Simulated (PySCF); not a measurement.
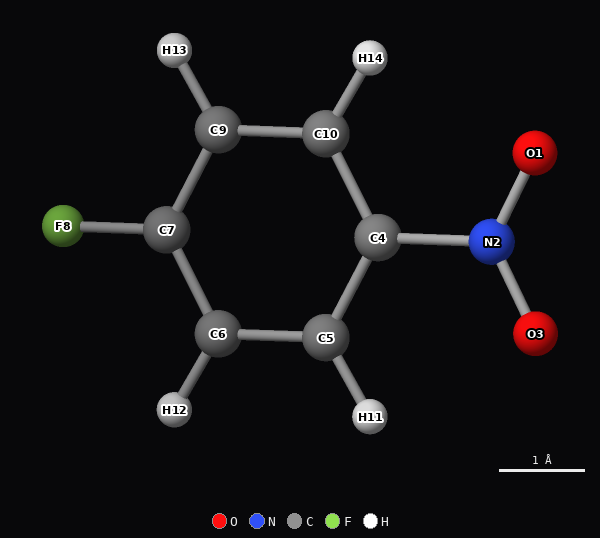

The structure (ball-and-stick view, seen at an oblique angle; atoms are numbered from 1 in the order of the input). Bond lengths as drawn: C–C 1.38 Å, C–F 1.33 Å, C–H 1.08 Å, C–N 1.46 Å and N–O 1.21 Å.

NMR shielding calculation, with input and output: C$_{6}$H$_{4}$FNO$_{2}$

- system: C$_{6}$H$_{4}$FNO$_{2}$
- method: GIAO WP04/pcSseg-2 NMR shielding, non-relativistic, IEF-PCM chloroform (PySCF 2.14.0)

The geometry comes from this level: PBE0-D3(BJ)/def2-TZVP. Figures and captions count atoms from 1; the log counts them from 0 in places.

## Input
```
{"job": {"kind": "nmr", "xc": "WP04", "basis": "pcSseg-2", "pop": false, "solvent": "chloroform"}, "charge": 0, "multiplicity": 1}
O      2.818542     1.214366    -0.292465
N      2.299716     0.120440    -0.353336
O      2.886328    -0.915207    -0.583263
C      0.855833     0.044206    -0.132305
C      0.234411    -1.192299    -0.183040
C     -1.129867    -1.266477     0.025988
C     -1.826938    -0.097779     0.278405
F     -3.141213    -0.167143     0.479424
C     -1.210653     1.140358     0.330024
C      0.153886     1.210685     0.121201
H      0.824360    -2.075693    -0.384272
H     -1.657710    -2.210790    -0.003616
H     -1.799972     2.025512     0.531033
H      0.682650     2.153246     0.151298
```

The first line tells a small driver script what to run in PySCF; the rest is the geometry in Å.

Run on 2 CPU threads, shared host.

Command:
```bash
OMP_NUM_THREADS=2 python <driver script> task.json out
```

## The program's output
```
coarse grid: 13320 points
cycle   1  E = -546.9837825479  dE =  2.174e+00  |g| = 1.585e+00  |ddm| = 3.658e+00
cycle   2  E = -545.9753167785  dE =  1.008e+00  |g| = 2.931e+00  |ddm| = 3.065e+00
cycle   3  E = -547.3719384798  dE = -1.397e+00  |g| = 2.818e-01  |ddm| = 2.270e+00
cycle   4  E = -547.3830625164  dE = -1.112e-02  |g| = 1.745e-01  |ddm| = 3.335e-01
cycle   5  E = -547.3894491366  dE = -6.387e-03  |g| = 6.421e-02  |ddm| = 1.455e-01
cycle   6  E = -547.3904630048  dE = -1.014e-03  |g| = 9.300e-03  |ddm| = 5.411e-02
cycle   7  E = -547.3904778122  dE = -1.481e-05  |g| = 4.688e-03  |ddm| = 8.766e-03
cycle   8  E = -547.3904812098  dE = -3.398e-06  |g| = 2.472e-03  |ddm| = 3.747e-03
final grid: 133752 points
cycle   9  E = -547.3959343526  dE = -1.902e-04  |g| = 1.209e-02  |ddm| = 1.406e-01
cycle  10  E = -547.3958152321  dE =  1.191e-04  |g| = 2.802e-02  |ddm| = 2.458e-02
cycle  11  E = -547.3959567555  dE = -1.415e-04  |g| = 5.963e-03  |ddm| = 1.704e-02
cycle  12  E = -547.3959635022  dE = -6.747e-06  |g| = 1.500e-03  |ddm| = 4.183e-03
cycle  13  E = -547.3959638308  dE = -3.286e-07  |g| = 5.267e-04  |ddm| = 1.188e-03
cycle  14  E = -547.3959638774  dE = -4.662e-08  |g| = 2.215e-04  |ddm| = 4.084e-04
cycle  15  E = -547.3959638865  dE = -9.080e-09  |g| = 4.292e-05  |ddm| = 1.523e-04
cycle  16  E = -547.3959638868  dE = -3.117e-10  |g| = 1.703e-05  |ddm| = 3.184e-05
```

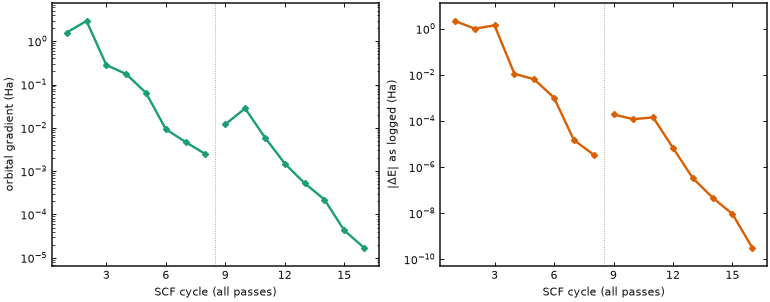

Convergence of the self-consistent field: orbital gradient and size of the energy change against the SCF cycle. The dotted line marks the change from a coarse to the final integration grid. The first 8 cycles use a coarse grid, the final grid takes over at cycle 9, and the field converges after 16 cycles in all.

```
converged SCF energy = -547.3959638868

GIAO shielding tensors (ppm)
atom      isotropic    diamagn.    paramagn.     s11        s22        s33       span
  0 O     -294.649     394.957    -689.606   -634.248   -427.808    178.108    812.356
  1 N     -157.261     307.096    -464.358   -289.774   -212.179     30.169    319.943
  2 O     -294.635     394.976    -689.611   -634.205   -427.812    178.111    812.316
  3 C       16.209     263.141    -246.932    -54.032     10.331     92.327    146.359
  4 C       36.264     256.199    -219.935    -58.469      2.219    165.043    223.512
  5 C       48.584     254.748    -206.164    -36.074     25.363    156.462    192.536
  6 C       -8.193     255.783    -263.976   -102.212     11.415     66.218    168.430
  7 F      281.686     472.586    -190.901    193.819    279.706    371.532    177.713
  8 C       48.581     254.754    -206.173    -36.082     25.357    156.467    192.549
  9 C       36.280     256.198    -219.918    -58.454      2.234    165.059    223.513
 10 H       23.226      30.782      -7.557     19.575     23.070     27.032      7.457
 11 H       24.480      29.583      -5.103     21.065     24.541     27.834      6.769
 12 H       24.480      29.587      -5.107     21.064     24.541     27.834      6.771
 13 H       23.226      30.792      -7.565     19.577     23.071     27.031      7.454
```

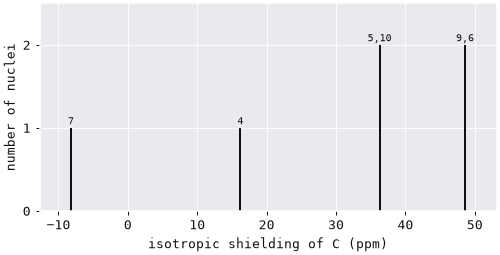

Isotropic shieldings of the carbon nuclei in this fixed geometry, labelled by atom number; shielding grows to the right, so chemical shift grows to the left. The least shielded is C7 (−8.2 ppm), the most shielded C6 (48.6 ppm).

## Summary

```json
{"quantity": "outcome", "value": "converged"}
{"quantity": "total energy", "value": "−547.395964 hartree"}
{"quantity": "HOMO", "value": "−9.15 eV"}
{"quantity": "LUMO", "value": "−4.93 eV"}
{"quantity": "dipole moment", "value": "4.04 D"}
{"quantity": "isotropic shielding, O", "value": "−294.6 ppm"}
{"quantity": "isotropic shielding, N", "value": "−157.3 ppm"}
{"quantity": "isotropic shielding, C", "value": "−8.2 to 48.6 ppm"}
{"quantity": "isotropic shielding, F", "value": "281.7 ppm"}
{"quantity": "isotropic shielding, H", "value": "23.2 to 24.5 ppm"}
{"quantity": "wall time", "value": "34 s (CPU time 82 s)"}
{"quantity": "peak memory", "value": "2.8 GiB"}
```

Hardware: 2 threads of AMD EPYC 9R45. The machine was shared with other jobs.
